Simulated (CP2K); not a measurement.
# C2H3F3 (1,1,2-trifluoroethane) at BLYP-D3(BJ)/DZVP-MOLOPT-SR-GTH (core potential)

What is the vertical ionisation energy of C2H3F3 (1,1,2-trifluoroethane) at BLYP-D3(BJ)/DZVP-MOLOPT-SR-GTH (core potential)? 

Program for the calculation: CP2K 2026.2.

3 further runs of the same task are left out: 3 set aside as unsound or not needed.

### 1 The structure to begin with

The species is C2H3F3 (8 atoms), meant as a singlet with charge 0. As SMILES, `FCC(F)F`. Geometry: relaxed at PBE0-D4/def2-TZVP. This is one conformer, not always the lowest.

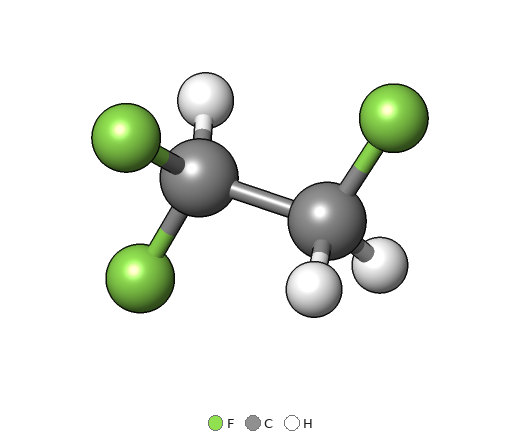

Viewed from a chosen angle; fluorine green, carbon grey, hydrogen white.

### 2 A single-point energy at BLYP-D3(BJ)/DZVP-MOLOPT-SR-GTH (core potential)

The input, calc.inp:

```
&GLOBAL
   PROJECT_NAME calc
   RUN_TYPE ENERGY
   PRINT_LEVEL MEDIUM
&END GLOBAL

&FORCE_EVAL
   METHOD Quickstep
   &DFT
      BASIS_SET_FILE_NAME BASIS_MOLOPT
      POTENTIAL_FILE_NAME GTH_POTENTIALS
      &QS
         METHOD GPW
         EPS_DEFAULT 1.0E-10
      &END QS
      &MGRID
         CUTOFF 400
         REL_CUTOFF 50
         NGRIDS 4
      &END MGRID
      ! cluster boundary conditions
      &POISSON
         PERIODIC NONE
         POISSON_SOLVER MULTIPOLE
      &END POISSON
      ! SCF settings
      &SCF
         SCF_GUESS ATOMIC
         EPS_SCF 1.0E-06
         MAX_SCF 100
         ADDED_MOS 10
         &DIAGONALIZATION
            ALGORITHM STANDARD
         &END DIAGONALIZATION
         &MIXING
            METHOD DIRECT_P_MIXING
            ALPHA 0.4
         &END MIXING
      &END SCF
      &XC
         &XC_FUNCTIONAL BLYP
         &END XC_FUNCTIONAL
         &VDW_POTENTIAL
            POTENTIAL_TYPE PAIR_POTENTIAL
            &PAIR_POTENTIAL
               TYPE DFTD3(BJ)
               PARAMETER_FILE_NAME dftd3.dat
               REFERENCE_FUNCTIONAL BLYP
               R_CUTOFF 15
            &END PAIR_POTENTIAL
         &END VDW_POTENTIAL
      &END XC
      &PRINT
         &MOMENTS
            PERIODIC F
            REFERENCE COM
            MAX_MOMENT 1
         &END MOMENTS
         &MO ON
            ENERGIES T
            OCCUPATION_NUMBERS T
            NDIGITS 6
            &EACH
               QS_SCF 0
            &END EACH
            ADD_LAST NUMERIC
         &END MO
         &HIRSHFELD OFF
         &END HIRSHFELD
      &END PRINT
   &END DFT
   ! atoms, cell and kinds
   &SUBSYS
      &CELL
         ABC 9.2 9.5 9.7
         PERIODIC NONE
      &END CELL
      &COORD
         F     -1.142800    -0.681000     1.163100
         C     -0.188200     0.195100     0.711800
         C      0.172900    -0.152400    -0.711300
         F      0.824200    -1.335800    -0.756500
         F      1.011700     0.803600    -1.182200
         H      0.701700     0.118900     1.342500
         H     -0.588500     1.211500     0.747300
         H     -0.698800    -0.217000    -1.370500
      &END COORD
      &TOPOLOGY
         &CENTER_COORDINATES
         &END CENTER_COORDINATES
      &END TOPOLOGY
      &KIND F
         BASIS_SET DZVP-MOLOPT-SR-GTH-q7
         POTENTIAL GTH-BLYP-q7
      &END KIND
      &KIND C
         BASIS_SET DZVP-MOLOPT-SR-GTH-q4
         POTENTIAL GTH-BLYP-q4
      &END KIND
      &KIND H
         BASIS_SET DZVP-MOLOPT-SR-GTH-q1
         POTENTIAL GTH-BLYP-q1
      &END KIND
   &END SUBSYS
&END FORCE_EVAL
```

Launch:

```
$ OMP_NUM_THREADS=1 cp2k.psmp -i calc.inp > calc.out 2>&1
```

Log:

```text
CP2K| version string:                                       CP2K version 2026.2
[...]
 GLOBAL| Method name                                                        CP2K
[...]
 GLOBAL| Run type                                                         ENERGY
[...]
 DFT| Spin restricted Kohn-Sham (RKS) calculation                            RKS
 DFT| Multiplicity                                                             1
[...]
 DFT| Charge                                                                   0
[...]
 FUNCTIONAL| BECKE88:
 FUNCTIONAL| LYP:
[...]
 QS| Method:                                                                 GPW
[...]
 QS| Density cutoff [a.u.]:                                                200.0
[...]
 QS| Relative density cutoff [a.u.]:                                        25.0
[...]
                             - Atoms:                                          8
[...]
                             - Spherical basis functions:                     80
[...]
 Number of electrons:                                                         32
[...]
     1 P_Mix/Diag. 0.40E+00    0.8     0.94520300       -85.4595447191 -8.55E+01
[...]
    13 DIIS/Diag.  0.26E-05    0.8     0.00000068       -85.8422923324 -1.15E-11
  *** SCF run converged in    13 steps ***
[...]
  Overlap energy of the core charge distribution:               0.00000084659939
  Self energy of the core charge distribution:               -224.85365458394804
  Core Hamiltonian energy:                                     64.58048579257402
  Hartree energy:                                              92.96763434439025
  Exchange-correlation energy:                                -18.52873411064906
  Dispersion energy:                                           -0.00802462140364
  Total energy:                                               -85.84229233243708
[...]
                     Mulliken Population Analysis
 #  Atom  Element  Kind  Atomic population                           Net charge
       1     F        1          7.189611                             -0.189611
       2     C        2          3.968008                              0.031992
       3     C        2          3.767591                              0.232409
       4     F        1          7.162655                             -0.162655
       5     F        1          7.171662                             -0.171662
       6     H        3          0.913368                              0.086632
       7     H        3          0.915300                              0.084700
       8     H        3          0.911806                              0.088194
 # Total charge                             32.000000                 -0.000000
[...]
  Dipole moment [Debye]
    X= -0.5640012E+00 Y=  0.1338581E+01 Z=  0.2071282E+00  Total=      1.4672421
 ENERGY| Total FORCE_EVAL ( QS ) energy [hartree]            -85.842292332437083
[...]
```

It took 12 s on 1 thread of Arm Neoverse V1, shared host; peak memory 0.75 GiB.

### 3 The doublet cation, same level

The input, molecule.inp:

```
&GLOBAL
  PROJECT molecule
  RUN_TYPE ENERGY
  PRINT_LEVEL MEDIUM
&END GLOBAL
&FORCE_EVAL
  METHOD QUICKSTEP
  &DFT
    BASIS_SET_FILE_NAME BASIS_MOLOPT
    POTENTIAL_FILE_NAME GTH_POTENTIALS
    CHARGE 1
    MULTIPLICITY 2
    UKS T
    # Quickstep
    &QS
      METHOD GPW
      EPS_DEFAULT 1.0E-10
    &END QS
    &MGRID
      CUTOFF 400
      REL_CUTOFF 50
      NGRIDS 4
    &END MGRID
    # no periodic images
    &POISSON
      PERIODIC NONE
      POISSON_SOLVER MULTIPOLE
    &END POISSON
    # SCF settings
    &SCF
      SCF_GUESS ATOMIC
      EPS_SCF 1.0E-06
      MAX_SCF 50
      &OT ON
        MINIMIZER DIIS
        PRECONDITIONER FULL_SINGLE_INVERSE
      &END OT
      &OUTER_SCF
        EPS_SCF 1.0E-06
        MAX_SCF 10
      &END OUTER_SCF
    &END SCF
    &XC
      &XC_FUNCTIONAL BLYP
      &END XC_FUNCTIONAL
      &VDW_POTENTIAL
        POTENTIAL_TYPE PAIR_POTENTIAL
        &PAIR_POTENTIAL
          TYPE DFTD3(BJ)
          PARAMETER_FILE_NAME dftd3.dat
          REFERENCE_FUNCTIONAL BLYP
          R_CUTOFF 15
        &END PAIR_POTENTIAL
      &END VDW_POTENTIAL
    &END XC
    # extra output
    &PRINT
      &MOMENTS
        PERIODIC F
        REFERENCE COM
        MAX_MOMENT 1
      &END MOMENTS
      &MO_CUBES
        NLUMO 3
        NHOMO -1
        WRITE_CUBE F
      &END MO_CUBES
      &HIRSHFELD OFF
      &END HIRSHFELD
    &END PRINT
  &END DFT
  # atoms, cell and kinds
  &SUBSYS
    # box in angstrom
    &CELL
      ABC [angstrom] 9.2 9.5 9.7
      PERIODIC NONE
    &END CELL
    &COORD
      UNIT bohr
      F     -2.1595790    -1.2869035     2.1979405
      C     -0.3556465     0.3686856     1.3451071
      C      0.3267336    -0.2879943    -1.3441622
      F      1.5575123    -2.5242962    -1.4295778
      F      1.9118359     1.5185839    -2.2340342
      H      1.3260208     0.2246884     2.5369573
      H     -1.1121038     2.2894032     1.4121923
      H     -1.3205406    -0.4100706    -2.5898697
    &END COORD
    &TOPOLOGY
      &CENTER_COORDINATES
      &END CENTER_COORDINATES
    &END TOPOLOGY
    &KIND F
      BASIS_SET DZVP-MOLOPT-SR-GTH-q7
      POTENTIAL GTH-BLYP-q7
    &END KIND
    &KIND C
      BASIS_SET DZVP-MOLOPT-SR-GTH-q4
      POTENTIAL GTH-BLYP-q4
    &END KIND
    &KIND H
      BASIS_SET DZVP-MOLOPT-SR-GTH-q1
      POTENTIAL GTH-BLYP-q1
    &END KIND
  &END SUBSYS
&END FORCE_EVAL
```

Launch:

```
$ OMP_NUM_THREADS=1 cp2k.psmp molecule.inp > molecule.out
```

Log, cut to the lines that bear on the results:

```text
CP2K| version string:                                       CP2K version 2026.2
[...]
 GLOBAL| Method name                                                        CP2K
[...]
 GLOBAL| Run type                                                         ENERGY
[...]
 DFT| Spin unrestricted (spin-polarized) Kohn-Sham calculation               UKS
 DFT| Multiplicity                                                             2
[...]
 DFT| Charge                                                                   1
[...]
 FUNCTIONAL| BECKE88:
 FUNCTIONAL| LYP:
[...]
 QS| Method:                                                                 GPW
[...]
 QS| Density cutoff [a.u.]:                                                200.0
[...]
 QS| Relative density cutoff [a.u.]:                                        25.0
[...]
                             - Atoms:                                          8
[...]
                             - Spherical basis functions:                     80
[...]
 Number of electrons:                                                         16
[...]
     1 OT DIIS     0.80E-01    1.5     0.08760767       -82.0188401197 -8.20E+01
[...]
    16 OT DIIS     0.80E-01    1.8     0.00000089       -85.4163171937 -5.16E-10
  *** SCF run converged in    16 steps ***
[...]
  Overlap energy of the core charge distribution:               0.00000084659989
  Self energy of the core charge distribution:               -224.85365458394804
  Core Hamiltonian energy:                                     63.89029026107895
  Hartree energy:                                              93.63882103057560
  Exchange-correlation energy:                                -18.08375012658759
  Dispersion energy:                                           -0.00802462141076
  Total energy:                                               -85.41631719369194
[...]
                     Mulliken Population Analysis
 #  Atom  Element  Kind  Atomic population (alpha,beta) Net charge  Spin moment
       1     F        1         3.593761     3.365272     0.040967     0.228490
       2     C        2         1.997461     1.853614     0.148925     0.143848
       3     C        2         1.912513     1.789880     0.297607     0.122634
[...]
  Dipole moment [Debye]
    X= -0.1106691E+01 Y=  0.1828903E+01 Z=  0.5361745E+00  Total=      2.2038909
[...]
 HOMO - LUMO gap [eV] :    0.572434
 ENERGY| Total FORCE_EVAL ( QS ) energy [hartree]            -85.416317193691938
[...]
```

It took 1.9 min on 1 thread of Arm Neoverse V1, shared host; peak memory 0.95 GiB.

### 4 Summary of results

Level: BLYP-D3(BJ)/DZVP-MOLOPT-SR-GTH (core potential).

| quantity | value |
| --- | --- |
| singlet C2H3F3: total energy | -85.84229 Eh |
| singlet C2H3F3: dipole moment | 1.47 D |
| singlet C2H3F3: HOMO energy | -7.93 eV |
| singlet C2H3F3: LUMO energy | 0.82 eV |
| singlet C2H3F3: HOMO–LUMO gap | 8.75 eV |
| singlet C2H3F3: dispersion energy | -21.07 kJ/mol |
| doublet cation: total energy | -85.41632 Eh |
| doublet cation: HOMO energy (highest over α and β) | -15.83 eV |
| doublet cation: LUMO energy (lowest over α and β) | -15.26 eV |
| doublet cation: dispersion energy | -21.07 kJ/mol |
| doublet cation: ⟨S²⟩ | 0.751 |
| vertical ionisation energy (to the doublet cation) | 11.591 eV |

**Reading.** The vertical ionisation energy comes to 11.59 eV (267 kcal/mol). −ε(HOMO) before ionisation, 7.93 eV, is 3.66 eV below this ionisation energy.
